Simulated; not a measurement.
**Geometry relaxation of Al₂N (part 1 of 2)**

- system: Al₂N, multiplicity 2
- method: UHF-CCSD(T), frozen core/cc-pV(T+d)Z

Figures and captions count atoms from 1; the log counts them from 0 in places.

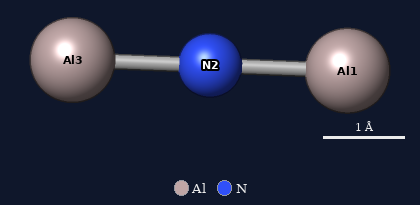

The starting structure (ball-and-stick view, seen at a tilt; atoms are numbered from 1 in the order of the input). Sticks mark near contacts.

Input:
```yaml
crystal:
  periodic: [false, false, false]
  atoms:
    - { symbol: Al, position_ang: [0.0, 0.0, -1.71338338] }
    - { symbol: "N", position_ang: [0.0, 0.0, 3.17e-06] }
    - { symbol: Al, position_ang: [0.0, 0.0, 1.71339021] }
magnetization:
  spin_polarized: true
  initial_magnetization: 1
basis:
  gaussian: { orbitals: "cc-pV(T+d)Z.json" }
correlation:
  method: ccsd_t
scf:
  omitted_lower_state_checks: [cluster_reference]
relax:
  f_tol: 0.002
  max_steps: 40
```

Hardware: 4 threads of Arm Neoverse N1, 98 GiB of memory available, shared host.

Launched with:
```bash
dft run input.yaml --threads 4 --pin off --max-ram 10240MiB --backend cpu --events-out ev --progress --plain --runs-dir out
```

Output:
```
The last accepted step is kept in [file] (removed where the run ends without a failure and the disk answers)
Engine: dft, aarch64-unknown-linux-gnu
Functional definition: HF
  exchange = exact_x
  correlation = 0
these checks for a lower state are left out or cut short: cluster_reference
770 factors; integrals over basis functions are off by at most 2.7e-4 eV
mean field evaluation 1: about -14640.1002 eV, gradient 4.0e1 eV
mean field evaluation 2: about -14640.1657 eV, gradient 4.0e1 eV
mean field evaluation 4: about -14647.4512 eV, gradient 3.8e0 eV
mean field evaluation 8: about -14647.6437 eV, gradient 1.9e-1 eV
mean field evaluation 16: about -14647.6465 eV, gradient 1.8e-5 eV
mean field evaluation 32: about -14647.9060 eV, gradient 5.6e-1 eV
mean field evaluation 64: about -14647.6465 eV, gradient 7.6e-4 eV
mean field evaluation 96: about -14644.1535 eV, gradient 1.9e-1 eV
mean field evaluation 128: about -14647.8726 eV, gradient 4.0e-1 eV
mean field evaluation 160: about -14647.5241 eV, gradient 1.3e0 eV
mean field evaluation 192: about -14645.7930 eV, gradient 1.2e1 eV
mean field evaluation 224: about -14647.9314 eV, gradient 1.6e-1 eV
mean field evaluation 256: about -14642.4249 eV, gradient 1.8e1 eV
mean field evaluation 288: about -14643.6875 eV, gradient 1.5e0 eV
mean field evaluation 320: about -14647.5314 eV, gradient 3.7e-1 eV
mean field -14647.93447283 eV, -538.3016631500 hartree, gradient 2.7e-6 eV, S^2 1.143174; 20 other end points of the search recorded, 0 dependent functions left out
11 core orbitals not correlated: weight in the atoms' cores, before any rotation towards them, 1.000 or more for the frozen orbitals, at most 0.000 for the correlated occupied ones
reference -14647.93447283 eV, -538.3016631500 hartree; 6, 5 occupied and 91, 92 virtual orbitals, 770 factors
second order -7.06640069 eV of doubles, -0.00000000 eV of singles
cycle   1  -7.46674943 eV  change   -4.0e-1 eV  update   1.2e-1
cycle   2  -7.88935829 eV  change   -4.2e-1 eV  update   6.7e-2
cycle   3  -8.10718115 eV  change   -2.2e-1 eV  update   5.7e-2
cycle   4  -8.16439258 eV  change   -5.7e-2 eV  update   4.0e-2
cycle   5  -8.17978937 eV  change   -1.5e-2 eV  update   3.6e-2
cycle   6  -8.21012044 eV  change   -3.0e-2 eV  update   3.6e-2
cycle   7  -8.18879263 eV  change    2.1e-2 eV  update   3.6e-2
cycle   8  -8.05971135 eV  change    1.3e-1 eV  update   3.6e-2
cycle   9  -8.05284056 eV  change    6.9e-3 eV  update   2.7e-2
cycle  10  -7.95129410 eV  change    1.0e-1 eV  update   2.4e-2
cycle  11  -7.98971815 eV  change   -3.8e-2 eV  update   4.0e-2
cycle  12  -7.96426779 eV  change    2.5e-2 eV  update   2.1e-2
cycle  13  -7.96048657 eV  change    3.8e-3 eV  update   3.0e-3
cycle  14  -7.95851582 eV  change    2.0e-3 eV  update   1.5e-3
cycle  15  -7.96010174 eV  change   -1.6e-3 eV  update   9.1e-4
cycle  16  -7.95901674 eV  change    1.1e-3 eV  update   1.2e-3
cycle  17  -7.95940498 eV  change   -3.9e-4 eV  update   3.8e-4
cycle  18  -7.95951434 eV  change   -1.1e-4 eV  update   1.3e-4
cycle  19  -7.95961123 eV  change   -9.7e-5 eV  update   7.5e-5
cycle  20  -7.95964953 eV  change   -3.8e-5 eV  update   3.0e-5
cycle  21  -7.95968151 eV  change   -3.2e-5 eV  update   1.6e-5
cycle  22  -7.95968302 eV  change   -1.5e-6 eV  update   6.0e-6
cycle  23  -7.95968441 eV  change   -1.4e-6 eV  update   3.1e-6
cycle  24  -7.95968294 eV  change    1.5e-6 eV  update   1.7e-6
cycle  25  -7.95968184 eV  change    1.1e-6 eV  update   1.0e-6
cycle  26  -7.95968045 eV  change    1.4e-6 eV  update   6.9e-7
cycle  27  -7.95967911 eV  change    1.3e-6 eV  update   3.7e-7
cycle  28  -7.95967896 eV  change    1.5e-7 eV  update   1.2e-7
perturbative correction -0.33574041 eV, -0.0123382326 hartree
WARN: the results are in doubt because among natural orbitals full CI differs from the method by -0.307 eV
the calculation of the forces begins
WARN: the results are in doubt because the forces depend on a large response of the orbitals (multiplier 0.039) and may be wrong
relax step   1: F+E_penalty+E_count = -14656.22989220 eV  Δ(F+E_penalty+E_count) = +0.000e0 eV  max|allowed force component| = 3.133e0 eV/Å  Δτ_max = 0.0000 Å  (1160 SCF iters, accepted)
these checks for a lower state are left out or cut short: starts, cluster_reference, orbital_swaps, neighbouring_geometries, increment
770 factors; integrals over basis functions are off by at most 3.2e-4 eV
mean field evaluation 352: about -14648.0884 eV, gradient 2.3e-2 eV
mean field -14648.08841155 eV, -538.3073202935 hartree, gradient 4.3e-6 eV, S^2 1.073178; 0 other end points of the search recorded, 0 dependent functions left out
11 core orbitals not correlated: weight in the atoms' cores, before any rotation towards them, 1.000 or more for the frozen orbitals, at most 0.000 for the correlated occupied ones
reference -14648.08841155 eV, -538.3073202935 hartree; 6, 5 occupied and 91, 92 virtual orbitals, 770 factors
second order -7.05168378 eV of doubles, -0.00000000 eV of singles
cycle   1  -7.48037689 eV  change   -4.3e-1 eV  update   1.1e-1
cycle   2  -7.86712875 eV  change   -3.9e-1 eV  update   6.1e-2
cycle   3  -8.05881421 eV  change   -1.9e-1 eV  update   4.6e-2
cycle   4  -8.09270780 eV  change   -3.4e-2 eV  update   2.7e-2
cycle   5  -8.11368671 eV  change   -2.1e-2 eV  update   2.0e-2
cycle   6  -8.12257717 eV  change   -8.9e-3 eV  update   1.9e-2
cycle   7  -8.11740816 eV  change    5.2e-3 eV  update   1.9e-2
cycle   8  -8.08868335 eV  change    2.9e-2 eV  update   1.8e-2
cycle   9  -8.06978381 eV  change    1.9e-2 eV  update   1.3e-2
cycle  10  -8.06046371 eV  change    9.3e-3 eV  update   8.3e-3
cycle  11  -8.05494882 eV  change    5.5e-3 eV  update   4.7e-3
cycle  12  -8.05520838 eV  change   -2.6e-4 eV  update   3.1e-3
cycle  13  -8.05308995 eV  change    2.1e-3 eV  update   1.9e-3
cycle  14  -8.05339463 eV  change   -3.0e-4 eV  update   8.8e-4
cycle  15  -8.05346571 eV  change   -7.1e-5 eV  update   4.2e-4
cycle  16  -8.05363228 eV  change   -1.7e-4 eV  update   1.6e-4
cycle  17  -8.05378895 eV  change   -1.6e-4 eV  update   7.9e-5
cycle  18  -8.05382949 eV  change   -4.1e-5 eV  update   4.1e-5
cycle  19  -8.05387114 eV  change   -4.2e-5 eV  update   2.1e-5
cycle  20  -8.05388446 eV  change   -1.3e-5 eV  update   8.5e-6
cycle  21  -8.05388704 eV  change   -2.6e-6 eV  update   4.0e-6
cycle  22  -8.05388959 eV  change   -2.6e-6 eV  update   2.2e-6
cycle  23  -8.05388777 eV  change    1.8e-6 eV  update   1.4e-6
cycle  24  -8.05388696 eV  change    8.1e-7 eV  update   7.6e-7
cycle  25  -8.05388613 eV  change    8.3e-7 eV  update   4.0e-7
cycle  26  -8.05388579 eV  change    3.4e-7 eV  update   2.4e-7
perturbative correction -0.33807871 eV, -0.0124241633 hartree
the calculation of the forces begins
relax step   2: F+E_penalty+E_count = -14656.48037605 eV  Δ(F+E_penalty+E_count) = -2.505e-1 eV  max|allowed force component| = 1.632e0 eV/Å  Δτ_max = 0.0529 Å  (92 SCF iters, accepted)
these checks for a lower state are left out or cut short: starts, cluster_reference, orbital_swaps, neighbouring_geometries, increment
770 factors; integrals over basis functions are off by at most 3.7e-4 eV
mean field -14648.10835415 eV, -538.3080531704 hartree, gradient 8.5e-6 eV, S^2 0.976989; 0 other end points of the search recorded, 0 dependent functions left out
11 core orbitals not correlated: weight in the atoms' cores, before any rotation towards them, 1.000 or more for the frozen orbitals, at most 0.000 for the correlated occupied ones
reference -14648.10835415 eV, -538.3080531704 hartree; 6, 5 occupied and 91, 92 virtual orbitals, 770 factors
second order -7.13703981 eV of doubles, -0.00000000 eV of singles
cycle   1  -7.56576381 eV  change   -4.3e-1 eV  update   1.1e-1
cycle   2  -7.93055007 eV  change   -3.6e-1 eV  update   5.7e-2
cycle   3  -8.09716928 eV  change   -1.7e-1 eV  update   3.9e-2
cycle   4  -8.11521888 eV  change   -1.8e-2 eV  update   2.1e-2
cycle   5  -8.13749210 eV  change   -2.2e-2 eV  update   9.8e-3
cycle   6  -8.14197469 eV  change   -4.5e-3 eV  update   5.7e-3
cycle   7  -8.14165869 eV  change    3.2e-4 eV  update   5.3e-3
cycle   8  -8.14158980 eV  change    6.9e-5 eV  update   5.3e-3
cycle   9  -8.14091728 eV  change    6.7e-4 eV  update   5.3e-3
cycle  10  -8.13934812 eV  change    1.6e-3 eV  update   5.1e-3
cycle  11  -8.13616110 eV  change    3.2e-3 eV  update   4.4e-3
cycle  12  -8.13531975 eV  change    8.4e-4 eV  update   3.0e-3
cycle  13  -8.13390983 eV  change    1.4e-3 eV  update   2.4e-3
cycle  14  -8.13232943 eV  change    1.6e-3 eV  update   2.0e-3
cycle  15  -8.13371603 eV  change   -1.4e-3 eV  update   7.8e-4
cycle  16  -8.13378495 eV  change   -6.9e-5 eV  update   3.8e-4
cycle  17  -8.13366637 eV  change    1.2e-4 eV  update   2.4e-4
cycle  18  -8.13367848 eV  change   -1.2e-5 eV  update   8.4e-5
cycle  19  -8.13361726 eV  change    6.1e-5 eV  update   4.0e-5
cycle  20  -8.13363043 eV  change   -1.3e-5 eV  update   1.5e-5
cycle  21  -8.13363551 eV  change   -5.1e-6 eV  update   5.1e-6
cycle  22  -8.13363719 eV  change   -1.7e-6 eV  update   2.4e-6
cycle  23  -8.13363652 eV  change    6.7e-7 eV  update   1.1e-6
cycle  24  -8.13363617 eV  change    3.5e-7 eV  update   5.7e-7
cycle  25  -8.13363586 eV  change    3.1e-7 eV  update   3.0e-7
cycle  26  -8.13363585 eV  change    7.1e-9 eV  update   1.5e-7
perturbative correction -0.34959512 eV, -0.0128473837 hartree
the calculation of the forces begins
relax step   3: F+E_penalty+E_count = -14656.59158512 eV  Δ(F+E_penalty+E_count) = -1.112e-1 eV  max|allowed force component| = 1.936e-1 eV/Å  Δτ_max = 0.0636 Å  (92 SCF iters, accepted)
these checks for a lower state are left out or cut short: starts, cluster_reference, orbital_swaps, neighbouring_geometries, increment
770 factors; integrals over basis functions are off by at most 3.8e-4 eV
mean field evaluation 384: about -14648.0977 eV, gradient 1.6e-6 eV
mean field -14648.09769193 eV, -538.3076613413 hartree, gradient 2.5e-6 eV, S^2 0.962676; 0 other end points of the search recorded, 0 dependent functions left out
11 core orbitals not correlated: weight in the atoms' cores, before any rotation towards them, 1.000 or more for the frozen orbitals, at most 0.000 for the correlated occupied ones
reference -14648.09769193 eV, -538.3076613413 hartree; 6, 5 occupied and 91, 92 virtual orbitals, 770 factors
second order -7.15402196 eV of doubles, -0.00000000 eV of singles
cycle   1  -7.58102517 eV  change   -4.3e-1 eV  update   1.1e-1
cycle   2  -7.94331313 eV  change   -3.6e-1 eV  update   5.6e-2
cycle   3  -8.10642417 eV  change   -1.6e-1 eV  update   3.8e-2
cycle   4  -8.12262014 eV  change   -1.6e-2 eV  update   2.0e-2
cycle   5  -8.14446519 eV  change   -2.2e-2 eV  update   9.3e-3
cycle   6  -8.14872507 eV  change   -4.3e-3 eV  update   4.7e-3
cycle   7  -8.14826454 eV  change    4.6e-4 eV  update   4.0e-3
cycle   8  -8.14845294 eV  change   -1.9e-4 eV  update   4.0e-3
cycle   9  -8.14839107 eV  change    6.2e-5 eV  update   4.1e-3
cycle  10  -8.14773572 eV  change    6.6e-4 eV  update   4.0e-3
cycle  11  -8.14626080 eV  change    1.5e-3 eV  update   3.8e-3
cycle  12  -8.14617666 eV  change    8.4e-5 eV  update   3.1e-3
cycle  13  -8.14547758 eV  change    7.0e-4 eV  update   2.4e-3
cycle  14  -8.14556433 eV  change   -8.7e-5 eV  update   1.9e-3
cycle  15  -8.14662842 eV  change   -1.1e-3 eV  update   1.0e-3
cycle  16  -8.14544060 eV  change    1.2e-3 eV  update   1.2e-3
cycle  17  -8.14478550 eV  change    6.6e-4 eV  update   3.4e-4
cycle  18  -8.14454445 eV  change    2.4e-4 eV  update   1.5e-4
cycle  19  -8.14427087 eV  change    2.7e-4 eV  update   9.6e-5
cycle  20  -8.14423117 eV  change    4.0e-5 eV  update   6.0e-5
cycle  21  -8.14426200 eV  change   -3.1e-5 eV  update   4.9e-5
cycle  22  -8.14425680 eV  change    5.2e-6 eV  update   1.3e-5
cycle  23  -8.14424111 eV  change    1.6e-5 eV  update   5.2e-6
cycle  24  -8.14423685 eV  change    4.3e-6 eV  update   2.3e-6
cycle  25  -8.14423538 eV  change    1.5e-6 eV  update   1.2e-6
cycle  26  -8.14423522 eV  change    1.6e-7 eV  update   8.4e-7
cycle  27  -8.14423540 eV  change   -1.8e-7 eV  update   3.9e-7
cycle  28  -8.14423546 eV  change   -6.3e-8 eV  update   2.0e-7
perturbative correction -0.35171976 eV, -0.0129254626 hartree
the calculation of the forces begins
```

Cost: the CCSD(T)/cc-pV(T+d)Z relaxation behind this (3 atoms in its input) needed 6.8 min (wall time) on 4 threads of Arm Neoverse N1. The machine was shared with other jobs. The program was a development build.
